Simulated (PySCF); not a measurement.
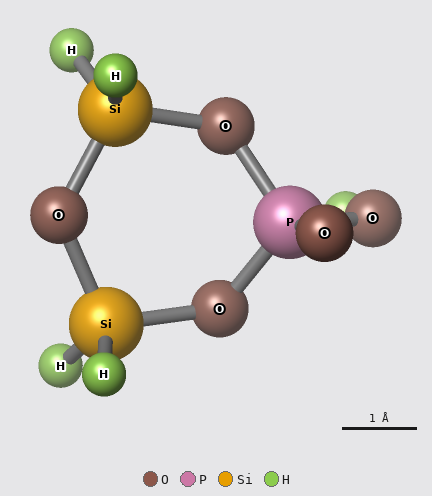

Figure 1. The structure as given in the input (ball-and-stick view, seen at a tilt). Bond lengths as drawn: H–O 0.96 Å, H–Si 1.41 to 1.46 Å, O–P 1.47 to 1.59 Å and O–Si 1.61 to 1.63 Å.

# Run report: Si2PH5O5, geometry relaxation

The run: geometry relaxation of Si2PH5O5. Method and program: PBE0-D3(BJ)/def2-SVP geometry optimisation, gas phase (PySCF 2.14.0).

## The input
```
{"job": {"xc": "PBE0", "basis": "def2-SVP", "d3": "d3bj", "grid": 2, "kind": "geom", "shake": 0.01}, "charge": 0, "multiplicity": 1}
O      1.173679    -0.888000    -1.895413
P     -0.131217    -0.624314    -1.269471
O     -1.405709    -1.083427    -2.097762
O     -0.413865     0.910075    -0.948532
Si     0.310299     1.748959     0.218193
O      0.588332     0.748190     1.467491
Si     0.429880    -0.874549     1.514848
O     -0.322417    -1.329320     0.136543
H     -2.219248    -0.908512    -1.627078
H     -0.739340     2.675247     0.636420
H      1.597093     2.228155    -0.220615
H     -0.583382    -1.190069     2.516428
H      1.726104    -1.429807     1.576351
```

The first line tells a small driver script what to run in PySCF; the rest is the geometry in Å.

Hardware: 1 CPU thread, shared host.

Launched with:
```bash
OMP_NUM_THREADS=1 python <driver script> task.json out
```

## Output
```
step   0  E = -1298.37525520  max force = 0.036280
step   1  E = -1298.39183135  max force = 0.007739
step   2  E = -1298.39217171  max force = 0.001630
step   3  E = -1298.39219881  max force = 0.000550
step   4  E = -1298.39221133  max force = 0.000735
step   5  E = -1298.39222306  max force = 0.001158
step   6  E = -1298.39223019  max force = 0.001123
step   7  E = -1298.39223447  max force = 0.000591
step   8  E = -1298.39223681  max force = 0.000348
optimisation converged
```

## Trajectory as extended XYZ (Å, eV, eV/Å), 9 frames, from step=0 to step=8
```
13
Properties=species:S:1:pos:R:3:forces:R:3 step=0 energy=-35330.59027
O     1.1737   -0.8880   -1.8954   -0.2248   0.0877  -0.0350
P    -0.1312   -0.6243   -1.2695    0.8808  -0.7574  -1.6260
O    -1.4057   -1.0834   -2.0978    0.3028  -0.0663  -0.2860
O    -0.4139    0.9101   -0.9485   -1.2783  -0.8774  -1.5784
Si    0.3103    1.7490    0.2182    0.2681   1.8656   1.2858
O     0.5883    0.7482    1.4675    0.3103   0.0067   0.6988
Si    0.4299   -0.8746    1.5149   -0.7108   0.2178   1.3629
O    -0.3224   -1.3293    0.1365   -0.9588  -0.6228  -0.6459
H    -2.2193   -0.9085   -1.6271   -0.5211   0.0496   0.1692
H    -0.7393    2.6753    0.6364   -0.0104   0.6746   0.0712
H     1.5971    2.2282   -0.2206    0.6081   0.6056  -0.3285
H    -0.5834   -1.1901    2.5164    0.0257  -0.3424   0.6195
H     1.7261   -1.4298    1.5763    1.3086  -0.8412   0.2925
13
Properties=species:S:1:pos:R:3:forces:R:3 step=1 energy=-35331.04133
O     1.1625   -0.9104   -1.9687    0.0243  -0.0235  -0.0717
P    -0.1289   -0.6509   -1.3256    0.0870   0.1506   0.3267
O    -1.4090   -1.1039   -2.1546   -0.0567   0.0204   0.0424
O    -0.4276    0.9057   -0.9756   -0.1074  -0.2211  -0.1441
Si    0.3026    1.8195    0.2341   -0.0527  -0.3004   0.1538
O     0.5791    0.7407    1.4730    0.0546  -0.0148   0.0155
Si    0.4138   -0.9133    1.5708   -0.3979   0.3594  -0.3434
O    -0.3396   -1.3536    0.1210   -0.0176   0.0706  -0.0899
H    -2.2417   -0.9366   -1.6933    0.0462  -0.0102  -0.0292
H    -0.6816    2.8431    0.6457   -0.0047   0.0581   0.0167
H     1.5777    2.3811   -0.2493    0.1035   0.0852  -0.0099
H    -0.5212   -1.2832    2.6545    0.0018  -0.0214   0.0634
H     1.7240   -1.5558    1.6753    0.3195  -0.1530   0.0699
13
Properties=species:S:1:pos:R:3:forces:R:3 step=2 energy=-35331.05059
O     1.1640   -0.9079   -1.9748   -0.0047   0.0015   0.0097
P    -0.1251   -0.6481   -1.3258    0.0049   0.0445   0.0499
O    -1.4058   -1.0997   -2.1545   -0.0243  -0.0158  -0.0274
O    -0.4334    0.9024   -0.9766   -0.0246  -0.0519  -0.0348
Si    0.2999    1.8116    0.2373    0.0123  -0.0347   0.0544
O     0.5809    0.7384    1.4753    0.0394   0.0024   0.0003
Si    0.4068   -0.9113    1.5616   -0.0704   0.0389  -0.0838
O    -0.3456   -1.3519    0.1144    0.0286   0.0240   0.0247
H    -2.2376   -0.9337   -1.6931    0.0106  -0.0014  -0.0068
H    -0.6802    2.8405    0.6550    0.0058   0.0079  -0.0094
H     1.5789    2.3848   -0.2421   -0.0045   0.0120   0.0061
H    -0.5235   -1.2803    2.6536    0.0121  -0.0142   0.0025
H     1.7309   -1.5626    1.6768    0.0149  -0.0133   0.0146
13
Properties=species:S:1:pos:R:3:forces:R:3 step=3 energy=-35331.05133
O     1.1651   -0.9000   -1.9689    0.0067   0.0014   0.0030
P    -0.1271   -0.6439   -1.3249    0.0108   0.0161  -0.0046
O    -1.4027   -1.0986   -2.1613    0.0069   0.0001  -0.0042
O    -0.4381    0.9042   -0.9728   -0.0283  -0.0157  -0.0124
Si    0.3003    1.8098    0.2421    0.0152   0.0127   0.0157
O     0.5866    0.7358    1.4771    0.0232   0.0083  -0.0055
Si    0.4050   -0.9126    1.5584    0.0001  -0.0275  -0.0170
O    -0.3495   -1.3497    0.1130   -0.0035   0.0048   0.0238
H    -2.2372   -0.9362   -1.7042   -0.0064   0.0013   0.0006
H    -0.6764    2.8407    0.6627   -0.0015  -0.0017  -0.0044
H     1.5772    2.3865   -0.2399   -0.0074  -0.0006   0.0047
H    -0.5216   -1.2838    2.6527    0.0010  -0.0052  -0.0028
H     1.7285   -1.5698    1.6734   -0.0170   0.0061   0.0031
13
Properties=species:S:1:pos:R:3:forces:R:3 step=4 energy=-35331.05167
O     1.1685   -0.8881   -1.9627    0.0077   0.0025   0.0028
P    -0.1277   -0.6375   -1.3243    0.0031  -0.0044  -0.0326
O    -1.3978   -1.0937   -2.1687    0.0150   0.0054   0.0063
O    -0.4442    0.9076   -0.9676   -0.0201   0.0132   0.0030
Si    0.3009    1.8084    0.2482    0.0080   0.0262  -0.0034
O     0.5941    0.7303    1.4777    0.0113   0.0052  -0.0111
Si    0.4035   -0.9175    1.5546    0.0272  -0.0378   0.0259
O    -0.3542   -1.3479    0.1103   -0.0203  -0.0126   0.0101
H    -2.2354   -0.9358   -1.7157   -0.0037   0.0019   0.0011
H    -0.6739    2.8387    0.6746   -0.0051  -0.0058   0.0017
H     1.5743    2.3887   -0.2379   -0.0018  -0.0052   0.0035
H    -0.5216   -1.2892    2.6500   -0.0060   0.0016  -0.0045
H     1.7237   -1.5817    1.6686   -0.0153   0.0097  -0.0027
13
Properties=species:S:1:pos:R:3:forces:R:3 step=5 energy=-35331.05199
O     1.1750   -0.8651   -1.9516    0.0076   0.0040   0.0001
P    -0.1285   -0.6251   -1.3239   -0.0005  -0.0233  -0.0381
O    -1.3885   -1.0827   -2.1825    0.0162   0.0094   0.0138
O    -0.4551    0.9149   -0.9578   -0.0065   0.0367   0.0145
Si    0.3018    1.8064    0.2596   -0.0019   0.0232  -0.0158
O     0.6070    0.7183    1.4772   -0.0028  -0.0059  -0.0143
Si    0.4014   -0.9287    1.5479    0.0419  -0.0176   0.0596
O    -0.3626   -1.3460    0.1045   -0.0339  -0.0279  -0.0159
H    -2.2313   -0.9326   -1.7364   -0.0017   0.0023   0.0011
H    -0.6706    2.8331    0.7000   -0.0061  -0.0075   0.0068
H     1.5698    2.3922   -0.2330    0.0034  -0.0066   0.0016
H    -0.5238   -1.2983    2.6441   -0.0103   0.0064  -0.0059
H     1.7156   -1.6040    1.6591   -0.0053   0.0069  -0.0074
13
Properties=species:S:1:pos:R:3:forces:R:3 step=6 energy=-35331.05218
O     1.1819   -0.8404   -1.9412    0.0038   0.0038  -0.0021
P    -0.1289   -0.6118   -1.3241   -0.0016  -0.0276  -0.0187
O    -1.3791   -1.0683   -2.1968    0.0073   0.0070   0.0102
O    -0.4654    0.9236   -0.9474    0.0074   0.0385   0.0164
Si    0.3027    1.8044    0.2720   -0.0094   0.0087  -0.0169
O     0.6193    0.7040    1.4757   -0.0094  -0.0162  -0.0095
Si    0.3994   -0.9422    1.5407    0.0349   0.0126   0.0578
O    -0.3714   -1.3457    0.0970   -0.0294  -0.0269  -0.0334
H    -2.2266   -0.9256   -1.7570    0.0005   0.0021   0.0003
H    -0.6679    2.8252    0.7296   -0.0036  -0.0048   0.0078
H     1.5661    2.3953   -0.2255    0.0047  -0.0035   0.0005
H    -0.5279   -1.3082    2.6364   -0.0085   0.0053  -0.0048
H     1.7078   -1.6279    1.6479    0.0032   0.0009  -0.0077
13
Properties=species:S:1:pos:R:3:forces:R:3 step=7 energy=-35331.05230
O     1.1861   -0.8239   -1.9365   -0.0008   0.0026  -0.0028
P    -0.1289   -0.6025   -1.3252   -0.0016  -0.0178   0.0060
O    -1.3738   -1.0552   -2.2066   -0.0024   0.0026   0.0019
O    -0.4701    0.9305   -0.9403    0.0145   0.0205   0.0112
Si    0.3036    1.8029    0.2818   -0.0116  -0.0047  -0.0114
O     0.6262    0.6925    1.4749   -0.0071  -0.0172  -0.0009
Si    0.3982   -0.9528    1.5353    0.0135   0.0261   0.0278
O    -0.3771   -1.3470    0.0901   -0.0114  -0.0105  -0.0304
H    -2.2235   -0.9164   -1.7700    0.0017   0.0015  -0.0006
H    -0.6665    2.8182    0.7526    0.0002  -0.0008   0.0050
H     1.5650    2.3974   -0.2165    0.0026   0.0007   0.0006
H    -0.5322   -1.3165    2.6292   -0.0029   0.0007  -0.0020
H     1.7032   -1.6449    1.6385    0.0053  -0.0036  -0.0044
13
Properties=species:S:1:pos:R:3:forces:R:3 step=8 energy=-35331.05236
O     1.1872   -0.8164   -1.9372   -0.0032   0.0010  -0.0023
P    -0.1287   -0.5975   -1.3269   -0.0009  -0.0045   0.0165
O    -1.3727   -1.0449   -2.2118   -0.0064  -0.0009  -0.0044
O    -0.4695    0.9350   -0.9366    0.0139   0.0019   0.0049
Si    0.3046    1.8018    0.2887   -0.0093  -0.0089  -0.0054
O     0.6282    0.6851    1.4756   -0.0018  -0.0098   0.0051
Si    0.3974   -0.9595    1.5319   -0.0045   0.0179  -0.0020
O    -0.3796   -1.3484    0.0845    0.0049   0.0054  -0.0137
H    -2.2228   -0.9068   -1.7755    0.0007   0.0011  -0.0008
H    -0.6658    2.8135    0.7666    0.0022   0.0015   0.0017
H     1.5659    2.3987   -0.2072    0.0000   0.0026   0.0011
H    -0.5353   -1.3236    2.6237    0.0017  -0.0029   0.0002
H     1.7012   -1.6544    1.6317    0.0027  -0.0043  -0.0009
```

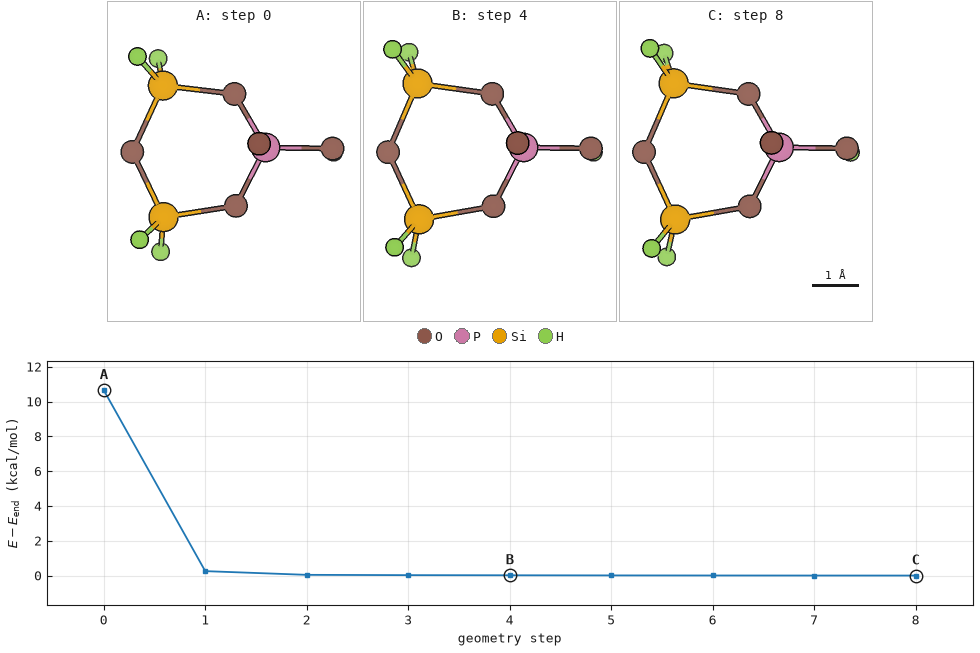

Figure 2. Frames of the relaxation (ball-and-stick view, seen on its broad side) above the curves, on which the letters mark them (steps are counted from 0).

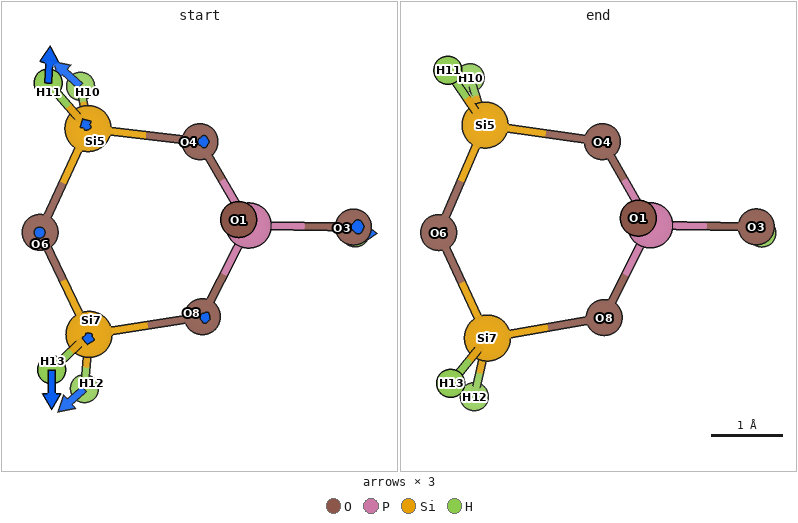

Figure 3. Before (left) and after (right) the relaxation, at one scale (ball-and-stick view, seen on its broad side). The blue arrows give the displacements, magnified 3 times. After 8 geometry steps the energy has fallen by 10.7 kcal/mol. The largest force component goes from 1.9 to 0.018 eV/Å. H13 moves most after the best rigid fit: 0.19 Å. By element the largest moves are H 0.19 Å, O 0.08 Å, Si 0.06 Å, P 0.04 Å. Among the contacts that change: O4–Si5 1.609 → 1.689 Å, Si7–H13 1.411 → 1.481 Å, Si7–O8 1.635 → 1.688 Å, Si5–H11 1.442 → 1.481 Å. Among the angles that change: H12–Si7–H13 121.5° → 112.9°, H10–Si5–H11 121.2° → 113.0°, O8–Si7–H12 101.5° → 106.6°. (Atoms are counted from 1 in the order of the input.)

## Results in brief

- outcome: converged
- total energy: −1298.392237 hartree
- dipole moment: 4.35 D
- point group: Cs
- wall time: 2.2 min
- peak memory: 0.78 GiB

Hardware used: one thread of Arm Neoverse V2. The machine was shared with other jobs.
